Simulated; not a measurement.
## Electronic structure of CH₅FOSi (charge +1, doublet) in real space

```csv
atom,x (Å),y (Å),z (Å)
C,-0.7868,-1.0469,0.7174
F,-0.7309,-0.1644,-2.0038
O,1.6127,-0.3446,-0.7541
Si,-0.1855,0.1194,-0.5287
H,2.2506,0.2264,-1.2284
H,-0.6233,-0.8903,1.7900
H,1.9205,-1.2727,-0.7685
H,0.0078,1.5479,-0.2625
H,-1.4003,-1.9127,0.4413
```

Geometry: B3LYP-D3(BJ)/def2-SVP.

Level of theory: isolated molecule in a Gaussian basis; Kohn-Sham density functional theory, functional PBE0.

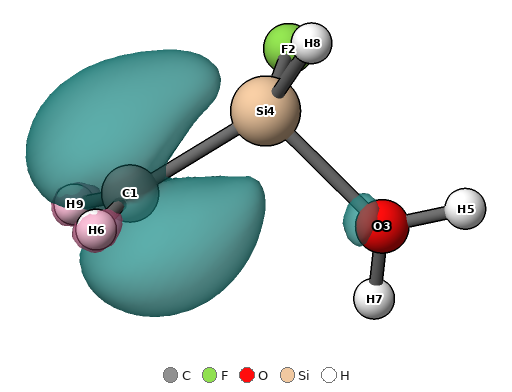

Figure 1. Isosurfaces of the spin density at +0.03 (teal) and −0.03 e/Å³ (pink), seen across its widest extent.

Which atoms carry the spin?

Answer. The unpaired spin (1 electron) lies mostly on C1 (about 0.7) and Si4 (about 0.2), in electrons by Hirshfeld's partition.

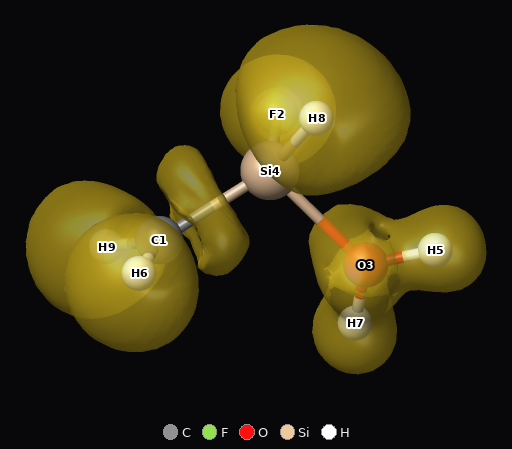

Figure 2. Isosurface of the electron localisation function at 0.75 (yellow), seen at a tilt. Core shells and regions of very low density are left out.

Describe the localisation domains.

Answer. The ELF exceeds this value in one region between bonded C–Si atoms (shared pairs), three regions around hydrogen nuclei, one region wrapped around F (its lone pairs, merged into a ring or cap) and one joined region spread over several atoms (H, O), in which their bonds and any lone pairs are merged. Along the contacts the grid gives the following. Si–F (1.60 Å): the ELF peaks at about 0.85 in the valence shell of F, 0.6 Å from its nucleus, and is about 0.50 at the midpoint. C–Si (1.81 Å): the ELF peaks at about 0.95 between the atoms (a covalent bond).

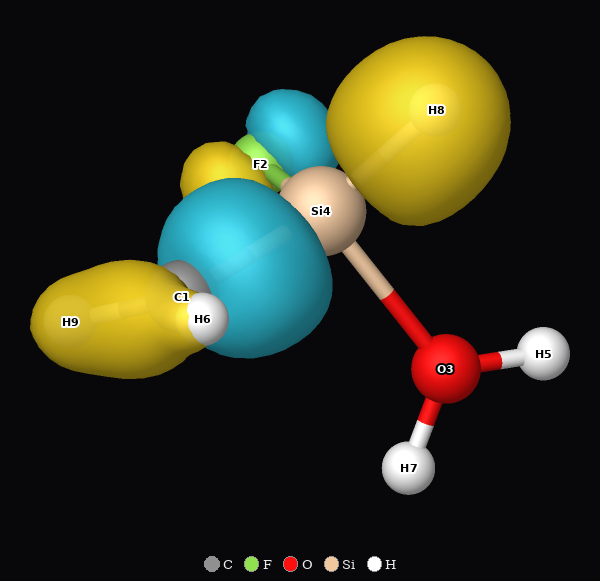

Figure 3. One frontier orbital at ±0.2 Å⁻³ᐟ² (yellow and cyan are the two phases), seen at a tilt.

Which orbital is it: HOMO (β) or LUMO (β)?

Answer. The HOMO (β), at −15.42 eV. By Hirshfeld shares it lies mainly on C1 (about 30 %), Si4 (about 25 %), H8 (about 20 %) and F2 (about 15 %).

Run time: the run behind this (9 atoms in its input) took 14 s of wall time on 2 threads of Intel Xeon at 2.5 GHz (Skylake/Cascade Lake). Command: `dft run input.yaml --threads 2 --pin off --max-ram 4350MiB --events-out events.jsonl --progress --plain --runs-dir runs`. The host was shared, so the time is rough. The program was a development build.
